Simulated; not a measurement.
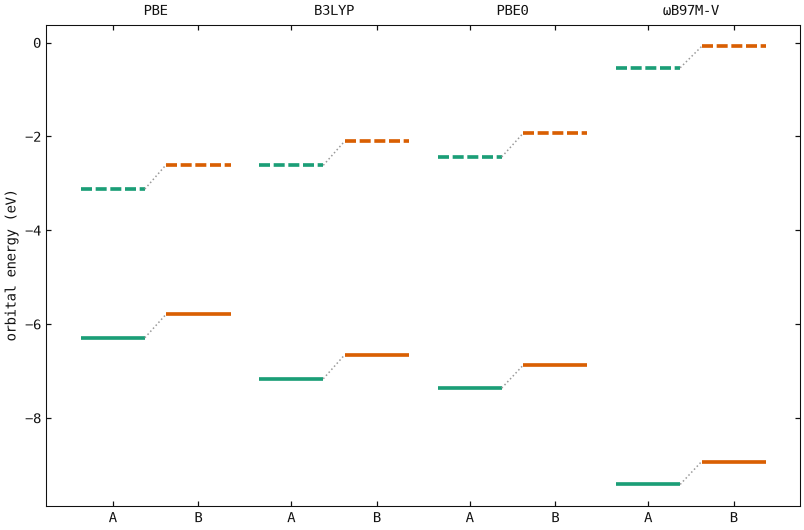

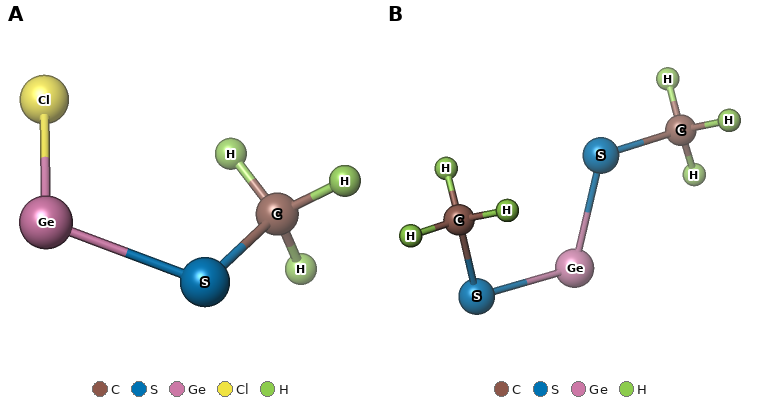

One change: A, CH₃ClGeS (SMILES C[S][Ge][Cl]), becomes B, C₂H₆GeS₂ (SMILES C[S][Ge][S]C). Cl on Ge is replaced by CH₃S (bound through S). HOMO (solid) and LUMO (dashed) computed in def2-TZVPP at PBE0-D4/def2-TZVP geometries, both minima by their frequencies, gas phase.

Question: What does the change do to HOMO and LUMO?

Answer: PBE: the HOMO rises by 0.50 eV, the LUMO rises by 0.52 eV, and the separation goes from 3.17 to 3.19 eV. B3LYP: the HOMO rises by 0.51 eV, the LUMO rises by 0.52 eV, and the separation goes from 4.55 to 4.55 eV. PBE0: the HOMO rises by 0.49 eV, the LUMO rises by 0.50 eV, and the separation goes from 4.93 to 4.94 eV. ωB97M-V: the HOMO rises by 0.49 eV, the LUMO rises by 0.45 eV, and the separation goes from 8.88 to 8.85 eV.

Question: Do the functionals agree on the effect?

Answer: They agree on the direction for both levels; the HOMO shift lies between 0.49 and 0.51 eV and the LUMO shift between 0.45 and 0.52 eV, while the separations themselves differ by up to 5.7 eV between functionals.

Note: one conformer of each flexible molecule.
